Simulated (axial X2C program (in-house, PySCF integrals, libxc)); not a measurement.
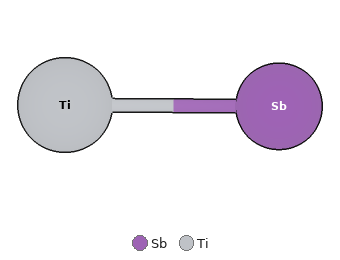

Figure 1. The molecule at the reference distance of 2.837 Å.

Relativistic diatomic calculation for SbTi²⁺

System: SbTi²⁺, single determinant with M_S = 3/2 and |Λ| = 2.
Method: PBE0, spin-free X2C-1e, Sb dyall-v3z, Ti dyall-v3z (cores contracted) (axial X2C program (in-house, PySCF integrals, libxc)).

**Input**
```
{"zs": [51, 22], "q": 2, "bas": ["dyall-v3z", "dyall-v3z"], "levels": ["PBE0", "HF", "BLYP", "r2SCAN"], "cc": false, "r0": 2.76, "npts": 10, "nst": 2, "ntry": 6}
```

The line is the task of a batch: nuclear charges, charge, bases, the levels to run, a first guess of the distance and further settings. This report covers PBE0 without spin-orbit coupling. The log is that of the reference distance 2.837 Å, started from orbitals converged before.

The run was one of a batch that the task file lists, launched with:
```bash
python <driver script> task.json out
```

**The program's output**
```
spin-free X2C-1e  PBE0
basis functions 203  fitting functions 1199  grid points 5805
iter        total energy     max residual
   1      -7333.349966367     3.75e-05
   2      -7333.349966385     5.20e-05
   3      -7333.349966397     6.08e-05
   4      -7333.349966420     3.47e-05
   5      -7333.349966431     6.63e-06
   6      -7333.349966431     2.22e-06
converged
one-electron -10457.30698482  Coulomb 3128.27173320  exact exchange -52.58483102  xc functional -161.01322206  nuclear repulsion 209.28333826
```

**The points of the curve**

```tsv
R (Å)	E (hartree)	dipole (D; origin at the first atom, positive when the second is positive)	highest filled (eV)	lowest empty (eV)
2.582	−7333.347279	16.53	−17.32	−14.55
2.667	−7333.349765	16.94	−17.21	−14.60
2.752	−7333.350361	17.38	−17.11	−14.65
2.837	−7333.349966	17.85	−17.00	−14.63
2.936	−7333.348694	18.43	−16.82	−14.57
3.036	−7333.346733	19.04	−16.65	−14.49
```

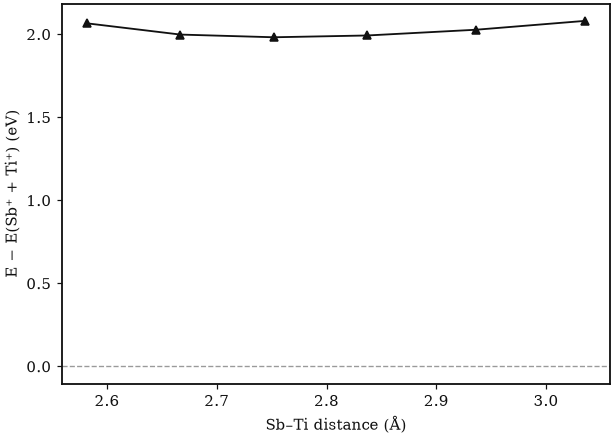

Figure 2. Energy at 6 bond lengths, for one set of occupations held fixed; the line joins the points. A polynomial of degree 4 through 6 points gives rₑ = 2.752 Å, ωₑ = 170.8 cm⁻¹, ωₑxₑ = 0.87 cm⁻¹ and Bₑ = 0.06483 cm⁻¹. The whole curve lies above Sb⁺ + Ti⁺, so the molecule isn't bound against them at this level.

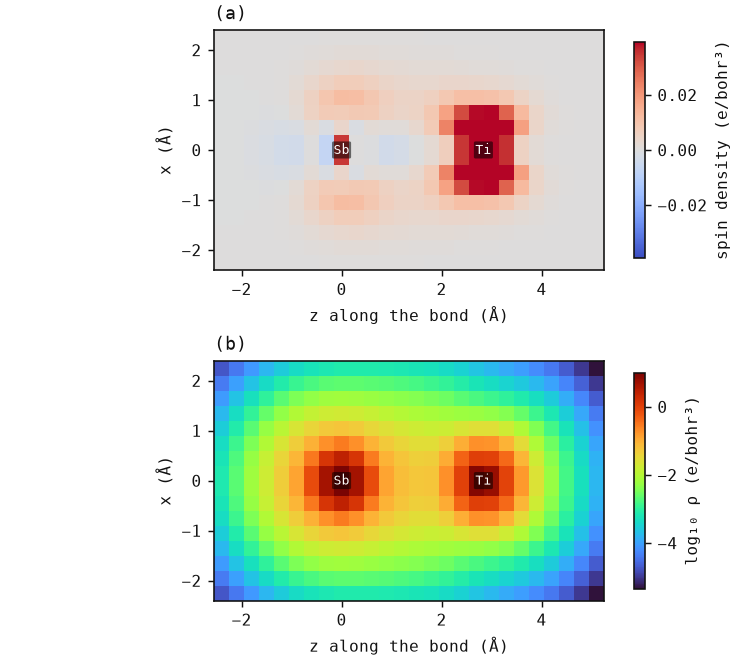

Figure 3. (a) spin density; (b) electron density on a logarithmic scale, in a plane that holds the axis, at 2.84 Å, on points 0.3 Å apart (one half computed, the other mirrored); the structure near the nuclei is finer than these points.

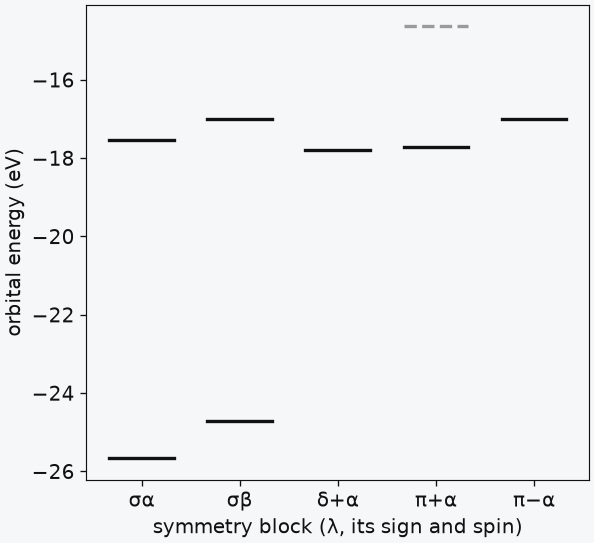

Figure 4. Orbital energies near the frontier at 2.84 Å, filled (solid) and empty (dashed); a label such as π−α means λ = −1 and α spin. The highest filled orbital (σβ; 68 % Sb p, 12 % Ti s) lies at −17.00 eV, the lowest empty one (π+α; 71 % Sb p, 18 % Ti d) at −14.63 eV.

**Summary**

| quantity | value |
| --- | --- |
| outcome | converged |
| bond length rₑ | 2.752 Å |
| ωₑ | 170.8 cm⁻¹ |
| energy at the minimum | −7333.35037 hartree |
| depth below the fragments | −1.98 eV |
| largest ⟨S²⟩ along the curve | 3.76 |
| hardware | 1 thread of Arm Neoverse N1, 16 GiB of memory available, shared host |
| wall time | 16 s |
| peak memory | 0.49 GiB |

**Remarks**

Limits: 6 of the 10 points asked for were kept.
